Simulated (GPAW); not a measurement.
# ethane-1,2-dithiol between two Ag chains: relaxation, then transmission at several levels

Aim: the conductance of ethane-1,2-dithiol between two Ag chains after relaxation, and whether geometry, basis or functional moves it most.

Main program and level: GPAW 26.7.0; GPAW LCAO, PAW setups; relaxation of the junction within the symmetry of its start, lead ends held, in the first sound run; inputs show where later runs differ.

### 1. The structure

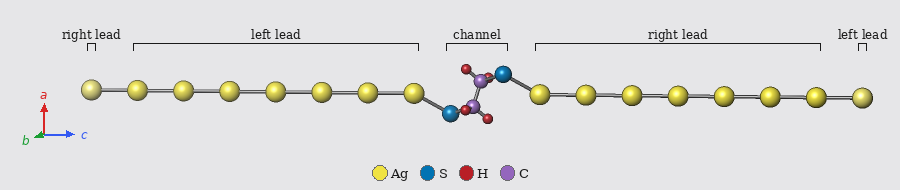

The starting structure, seen from the side, with the c axis across the page (silver yellow, sulfur blue, hydrogen red, carbon purple). Some periodic images of atoms are drawn too.

The cell holds 22 atoms: 14 Ag, 2 S, 4 H and 2 C. Its edges and angles: a = 9.328 Å, b = 9.000 Å, c = 41.852 Å, α = 90.0°, β = 90.0°, γ = 90.0°. Regions: left lead, 7 atoms (7 Ag); channel, 8 atoms (2 S, 4 H and 2 C); right lead, 7 atoms (7 Ag). Vacuum lies along a and b. The structure is stacked along c, and the current runs across the ab planes.

### 2. Relaxing the atoms

Transmission follows bond lengths closely, so the atoms between the held lead ends are relaxed first, within whatever symmetry the start has.

run.py

```python
import json
from ase import Atoms
from ase.constraints import FixAtoms
from ase.optimize import BFGS
from gpaw import GPAW, FermiDirac

device = Atoms(
    ['Ag', 'Ag', 'Ag', 'Ag', 'Ag', 'Ag', 'Ag', 'S', 'H', 'H', 'C', 'C', 'H', 'H', 'S', 'Ag', 'Ag', 'Ag', 'Ag', 'Ag', 'Ag', 'Ag'],
    positions=[
        [4.66377, 4.50000, 1.33000],
        [4.66377, 4.50000, 3.99000],
        [4.66377, 4.50000, 6.65000],
        [4.66377, 4.50000, 9.31000],
        [4.66377, 4.50000, 11.97000],
        [4.66377, 4.50000, 14.63000],
        [4.66377, 4.50000, 17.29000],
        [3.47986, 3.67425, 19.25725],
        [6.07754, 4.61328, 20.32171],
        [3.80861, 5.70672, 20.48308],
        [3.94379, 4.64698, 20.72369],
        [5.38375, 4.35301, 21.12803],
        [5.51893, 3.29327, 21.36864],
        [3.25000, 4.38671, 21.53001],
        [5.84768, 5.32575, 22.59446],
        [4.66377, 4.50000, 24.56172],
        [4.66377, 4.50000, 27.22172],
        [4.66377, 4.50000, 29.88172],
        [4.66377, 4.50000, 32.54172],
        [4.66377, 4.50000, 35.20172],
        [4.66377, 4.50000, 37.86172],
        [4.66377, 4.50000, 40.52172]],
    cell=[[9.32754, 0.0, 0.0], [0.0, 9.0, 0.0], [0.0, 0.0, 41.85172]],
    pbc=True)

device.set_constraint(FixAtoms([0, 1, 2, 3, 4, 5, 16, 17, 18, 19, 20, 21]))
device.calc = GPAW(mode='lcao', basis='dzp', xc='PBE', h=0.18,
                   kpts={'size': (1, 1, 2), 'gamma': True},
                   symmetry={'tolerance': 1e-3, 'extra_ids': [1, 1, 1, 1, 1, 1, 0, 0, 0, 0, 0, 0, 0, 0, 0, 0, 1, 1, 1, 1, 1, 1]},
                   occupations=FermiDirac(0.1), maxiter=250,
                   mixer=dict(beta=0.1, nmaxold=8, weight=100.0),
                   convergence=dict(density=0.0001), txt='relax.txt')
path = []
opt = BFGS(device, maxstep=0.15)
opt.attach(lambda: path.append((device.get_potential_energy(), device.positions.tolist(), device.get_forces().tolist())))
relaxed = bool(opt.run(fmax=0.05, steps=50))
json.dump(dict(relaxed=relaxed, path=path, positions=device.positions.tolist(), moments=device.get_magnetic_moments().tolist(),
               forces=device.get_forces(apply_constraint=False).tolist()), open('result.json', 'w'))
```

Launch:

```sh
$ OMP_NUM_THREADS=1 OPENBLAS_NUM_THREADS=1 python run.py
```

What it wrote:

```text
Step          Energy          fmax
BFGS:    0      -51.549489        1.009231
BFGS:    1      -51.600243        0.527217
BFGS:    2      -51.631676        0.343111
BFGS:    3      -51.648210        0.388844
BFGS:    4      -51.653645        0.291850
BFGS:    5      -51.659851        0.277736
BFGS:    6      -51.663825        0.217926
BFGS:    7      -51.667820        0.105135
BFGS:    8      -51.668659        0.083427
BFGS:    9      -51.668861        0.115292
BFGS:   10      -51.669573        0.171593
BFGS:   11      -50.845818        4.267986
BFGS:   12      -51.670040        0.113574
BFGS:   13      -51.670719        0.049339
```

The job ended after 13 min (1 thread of Arm Neoverse V2, shared host; peak memory 2 GiB).

Step by step:

| step | energy less that of the first step (eV) | largest force (eV/Å) |
| --- | --- | --- |
| 1 | 0.0000 | 1.0092 |
| 2 | -0.0520 | 0.5272 |
| 3 | -0.0851 | 0.3431 |
| 4 | -0.1037 | 0.3888 |
| 5 | -0.1093 | 0.2919 |
| 6 | -0.1169 | 0.2777 |
| 7 | -0.1205 | 0.2179 |
| 8 | -0.1253 | 0.1051 |
| 9 | -0.1263 | 0.0834 |
| 10 | -0.1275 | 0.1153 |
| 11 | -0.1279 | 0.1716 |
| 12 | 0.7070 | 4.2680 |
| 13 | -0.1281 | 0.1136 |
| 14 | -0.1293 | 0.0493 |

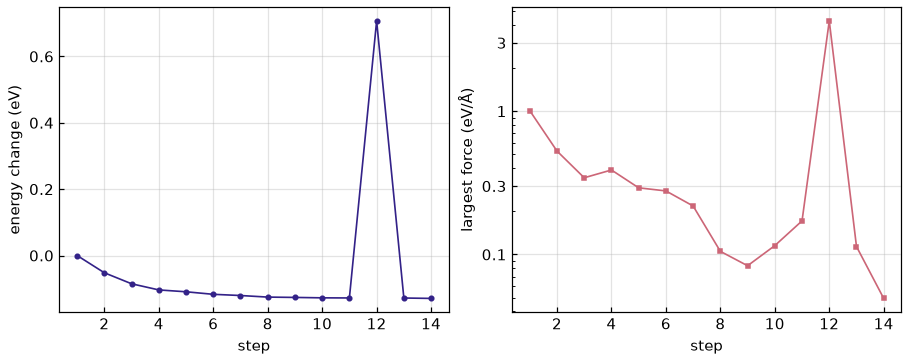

Energy and largest force along the relaxation.

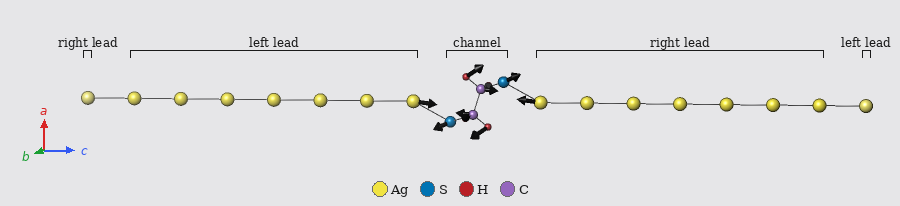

Displacements in the relaxation, exaggerated; the longest in the cell stands for 0.07 Å. Some periodic images of atoms are drawn too.

The atoms that moved most (Å):

| atom | dx | dy | dz | length |
| --- | --- | --- | --- | --- |
| H9 | 0.035 | 0.029 | 0.054 | 0.071 |
| H14 | -0.035 | -0.029 | -0.054 | 0.071 |
| Ag7 | -0.009 | -0.018 | 0.054 | 0.058 |
| Ag16 | 0.009 | 0.018 | -0.054 | 0.058 |
| S8 | -0.021 | -0.012 | -0.045 | 0.051 |
| S15 | 0.021 | 0.012 | 0.045 | 0.051 |
| C12 | -0.004 | 0.002 | 0.043 | 0.043 |
| C11 | 0.004 | -0.002 | -0.043 | 0.043 |

The relaxation lowered the energy of the cell by 0.129 eV (energies extrapolated to zero smearing; the optimiser's log prints free energies). The largest force left on a free atom is 0.049 eV/Å.

### 3. GPAW, dzp

The script solves lead and junction separately, takes H and S in the orbital basis, and joins semi-infinite leads through their self-energies; the dzp basis is the working standard.

This step: GPAW LCAO, PAW setups; Landauer transmission from Green's functions with principal layers (ASE), zero bias (GPAW 26.7.0).

run.py

```python
import json
import numpy as np
from ase import Atoms
from ase.transport.calculators import TransportCalculator
from gpaw import GPAW, FermiDirac
from gpaw.lcao.tools import get_lcao_hamiltonian
from scipy.linalg import eigh

# The junction with lead layers at both ends, along the third cell vector
device = Atoms(
    ['Ag', 'Ag', 'Ag', 'Ag', 'Ag', 'Ag', 'Ag', 'S', 'H', 'H', 'C', 'C', 'H', 'H', 'S', 'Ag', 'Ag', 'Ag', 'Ag', 'Ag', 'Ag', 'Ag'],
    positions=[
        [4.66377, 4.50000, 1.33000],
        [4.66377, 4.50000, 3.99000],
        [4.66377, 4.50000, 6.65000],
        [4.66377, 4.50000, 9.31000],
        [4.66377, 4.50000, 11.97000],
        [4.66377, 4.50000, 14.63000],
        [4.65518, 4.48223, 17.34424],
        [3.45921, 3.66273, 19.21259],
        [6.11256, 4.64210, 20.37615],
        [3.81379, 5.73447, 20.48973],
        [3.94806, 4.64478, 20.68081],
        [5.37948, 4.35521, 21.17091],
        [5.51375, 3.26552, 21.36199],
        [3.21498, 4.35789, 21.47557],
        [5.86833, 5.33727, 22.63912],
        [4.67236, 4.51777, 24.50748],
        [4.66377, 4.50000, 27.22172],
        [4.66377, 4.50000, 29.88172],
        [4.66377, 4.50000, 32.54172],
        [4.66377, 4.50000, 35.20172],
        [4.66377, 4.50000, 37.86172],
        [4.66377, 4.50000, 40.52172]],
    cell=[[9.32754, 0.0, 0.0], [0.0, 9.0, 0.0], [0.0, 0.0, 41.85172]],
    pbc=True)

# One principal layer of the lead: the first 4 atoms of the device
lead = Atoms(
    ['Ag', 'Ag', 'Ag', 'Ag'],
    positions=[
        [4.66377, 4.50000, 1.33000],
        [4.66377, 4.50000, 3.99000],
        [4.66377, 4.50000, 6.65000],
        [4.66377, 4.50000, 9.31000]],
    cell=[[9.32754, 0.0, 0.0], [0.0, 9.0, 0.0], [0.0, 0.0, 10.64]],
    pbc=True)

settings = dict(mode='lcao', basis='dzp', xc='PBE', h=0.2,
                occupations=FermiDirac(0.1), maxiter=250,
                mixer=dict(beta=0.1, nmaxold=8, weight=100.0),
                convergence=dict(density=0.0001))
energies = np.arange(-2, 2 + 1e-9, 0.025)
eta = 0.0001
n1, n2 = 1, 1
# k and -k transmit alike, so half of the mesh across the current serves
mesh = [(i, j) for i in range(n1) for j in range(n2) if (i, j) <= (-i % n1, -j % n2)]
weights = np.array([1 if (i, j) == (-i % n1, -j % n2) else 2 for i, j in mesh]) / (n1 * n2)

# [... helper functions left out ...]
fermi_lead = ground_state(lead, (1, 1, 11), 'lead.txt')
fermi_device = ground_state(device, (1, 1, 2), 'device.txt')
# [... loop over the mesh left out, but for ...]
        # Shift the lead onto the potential of the device's first layer
        shift = ((H[:, 0, 0] - H0[:, 0, 0]) / S0[0, 0]).real.mean()
# [...]
kT = 8.617333e-5 * 300
bias = [0.1, 0.2, 0.5, 1.0, 1.5, 2.0]
# [... integrals and printing left out ...]
```

What it wrote:

```text
basis functions: device 450, principal layer 108
Fermi level: lead -3.8162 eV, device -3.8225 eV; lead shifted by -0.0022 eV
largest coupling past the next layer 3.56e-05 eV, largest misfit of the first layer 0.061 eV
  E-E_F (eV)   T (one spin)  [channel counts left out]
    -2.000    7.2808e-02
    -1.975    6.2485e-02
    -1.950    5.3077e-02
    -1.925    4.4463e-02
    -1.900    3.6590e-02
    -1.875    2.9433e-02
    -1.850    2.2921e-02
    -1.825    1.6804e-02
    -1.800    1.0211e-02
    -1.775    1.4871e-04
    -1.750    2.8008e-05
    -1.725    4.5512e-06
    -1.700    9.4485e-09
    -1.675    1.0552e-06
    -1.650    2.9219e-06
    -1.625    3.2057e-06
[...]
1.825    1.0147e-03
     1.850    1.0296e-03
     1.875    1.0425e-03
     1.900    1.0533e-03
     1.925    1.0619e-03
     1.950    1.0682e-03
     1.975    1.0721e-03
     2.000    1.0734e-03
conductance at 300 K: 0.0083749 G0 a cell; thermopower 39.48 uV/K
current from the zero-bias T(E) at 0.1 V: 0.065887 uA
current from the zero-bias T(E) at 0.2 V: 0.14737 uA
current from the zero-bias T(E) at 0.5 V: 1.2377 uA
current from the zero-bias T(E) at 1.0 V: 4.048 uA
current from the zero-bias T(E) at 1.5 V: 4.4894 uA
current from the zero-bias T(E) at 2.0 V: 6.4297 uA
```

Wall time 2.1 min (1 thread); peak memory 1.6 GiB.

Numbers from this step:

```
conductance                                    : 0.008375 G₀
largest coupling past the next principal layer : 3.56e-5 eV
largest misfit of the first principal layer    : 0.06093 eV
shift that aligns the lead                     : -0.002208 eV
basis functions of the junction                : 450
basis functions of a principal layer           : 108
transmission at the Fermi level (one spin)     : 0.008306
```

One spin. Table of transmission, zone mean by energy, zero at the Fermi level:

| energy (eV) | transmission, zone mean |
| --- | --- |
| -2.000 | 0.0728 |
| -1.800 | 0.0102 |
| -1.600 | 1.9e-11 |
| -1.400 | 1.4e-11 |
| -1.200 | 1.8e-11 |
| -1.050 | 0.710 |
| -1.000 | 0.233 |
| -0.800 | 0.0506 |
| -0.600 | 0.0179 |
| -0.400 | 0.0146 |
| -0.350 | 0.956 |
| -0.200 | 0.0976 |
| -0.175 | 0.639 |
| 0.000 | 0.00831 |
| 0.200 | 0.00331 |
| 0.400 | 0.00102 |
| 0.600 | 2.1e-4 |
| 0.800 | 2.2e-6 |
| 1.000 | 7.8e-5 |
| 1.200 | 2.9e-4 |
| 1.400 | 5.6e-4 |
| 1.600 | 8.1e-4 |
| 1.800 | 1.0e-3 |
| 2.000 | 0.00107 |

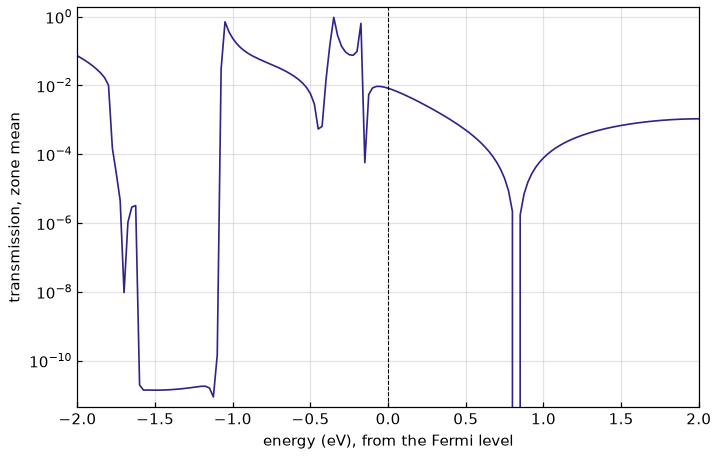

Transmission, zone mean, plotted against energy.

Not self-consistent under bias; the bias window is split evenly. Current through one cell, from the zero-bias transmission against bias:

| bias (V) | current through one cell, from the zero-bias transmission (μA) |
| --- | --- |
| 0.100 | 0.0659 |
| 0.200 | 0.147 |
| 0.500 | 1.24 |
| 1.000 | 4.05 |
| 1.500 | 4.49 |
| 2.000 | 6.43 |

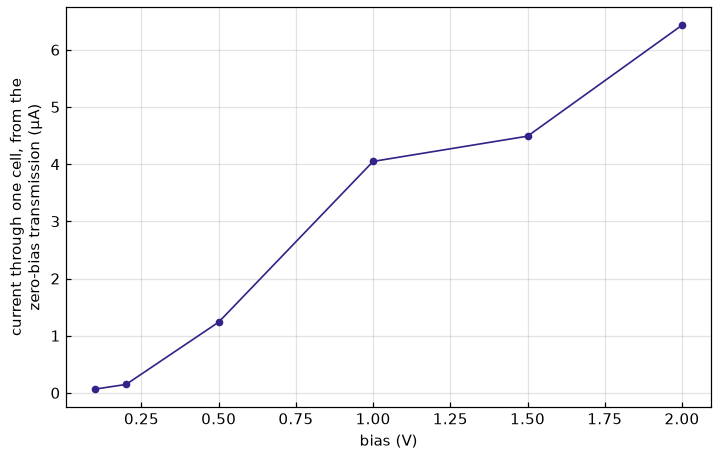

Current through one cell, from the zero-bias transmission, plotted against bias.

Transmission of the three most open eigenchannels against energy, zero at the Fermi level:

| energy (eV) | channel 1 | channel 2 | channel 3 |
| --- | --- | --- | --- |
| -2.000 | 0.0719 | 6.0e-4 | 3.2e-4 |
| -1.800 | 0.00997 | 2.1e-4 | 2.3e-5 |
| -1.600 | 9.7e-12 | 9.7e-12 | 0 |
| -1.400 | 1.4e-11 | 0 | 0 |
| -1.200 | 1.8e-11 | 0 | 0 |
| -1.000 | 0.233 | 1.7e-12 | 0 |
| -0.800 | 0.0506 | 1.1e-11 | 0 |
| -0.600 | 0.0179 | 1.1e-11 | 0 |
| -0.400 | 0.0146 | 1.0e-11 | 0 |
| -0.200 | 0.0976 | 8.3e-12 | 0 |
| 0.000 | 0.00831 | 1.2e-11 | 0 |
| 0.200 | 0.00331 | 1.1e-11 | 0 |
| 0.400 | 0.00102 | 1.1e-11 | 0 |
| 0.600 | 2.1e-4 | 1.1e-11 | 0 |
| 0.800 | 2.2e-6 | 1.8e-11 | 0 |
| 1.000 | 7.8e-5 | 8.3e-12 | 0 |
| 1.200 | 2.9e-4 | 8.2e-12 | 0 |
| 1.400 | 5.6e-4 | 7.7e-12 | 0 |
| 1.600 | 8.1e-4 | 6.8e-12 | 0 |
| 1.800 | 1.0e-3 | 5.7e-12 | 0 |
| 2.000 | 0.00107 | 4.2e-12 | 0 |

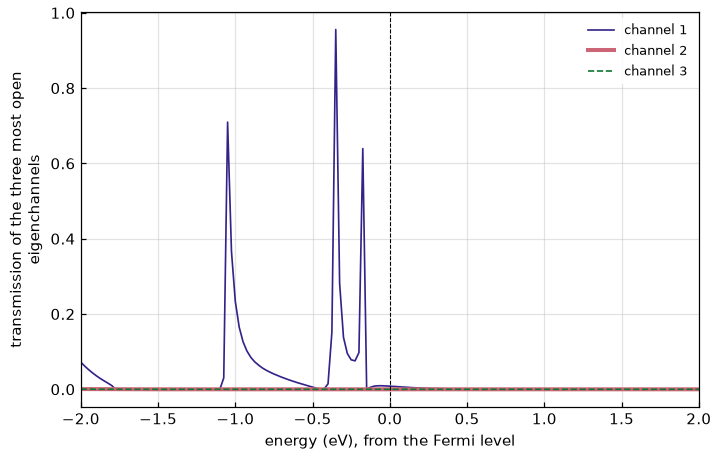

Transmission of the three most open eigenchannels against energy.

One computed point stands apart from its neighbours (T = 5.7e-5 at -0.15 eV, between 0.639 and 0.00546), which enters the thermal average. Couplings past the next layer reach 3.6e-5 eV, small enough to drop; the matrix elements of the cell's first layer differ from the bulk lead's by up to 0.061 eV. That layer keeps its own values in the calculation, and only beyond it is the lead taken as perfect. The Fermi levels of lead and junction count from different zeros of potential, one for each periodic cell; with both set to zero, the small remaining shift is what aligns them. By hand: G = 0.008375 × 77.48 μS = 0.649 μS, a resistance of 1541 kΩ; at 0.1 V a linear junction would pass 0.0649 μA, and the integral over the bias window gives 0.0659 μA.

[end of part 1 of 3]

[Logs are printed without paths, hosts, clocks, repeated set-up lines and the standing remarks that a program may print on its own settings, such as how far it seeks lower states.]

[Hosts, paths, dates, database ids (printed as entryN), source tags and the programs' standing remarks are cut or masked in the printed files.]
